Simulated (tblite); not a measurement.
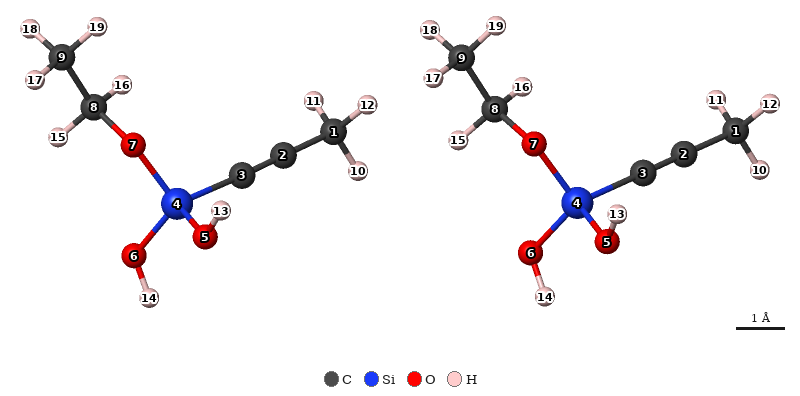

Two geometries of C5H10O3Si, drawn at one scale. One is the start of a relaxation, the other its converged end. The picture is a ball-and-stick view, seen at a tilt.

These are results of GFN2-xTB geometry optimisation, gas phase in tblite 0.8.0, not measurements. 

> Which one is relaxed?

The left one is the relaxed one. H14 moves most after the best rigid fit: 0.17 Å. By element the largest moves are H 0.17 Å, O 0.13 Å, C 0.06 Å, Si 0.02 Å. Some distances before and after: Si4–O7 1.662 → 1.619 Å, Si4–O5 1.663 → 1.627 Å, C1–C2 1.472 → 1.446 Å, C3–Si4 1.879 → 1.858 Å. Bond angles that change, for instance: Si4–O7–C8 118.3° → 127.2°, Si4–O6–H14 112.7° → 119.0°, C3–Si4–O6 112.2° → 110.0°. Over 51 geometry steps the energy falls by 16.1 kJ/mol. The run took 0.4 s on 1 thread of Arm Neoverse V1, with other jobs on the host.
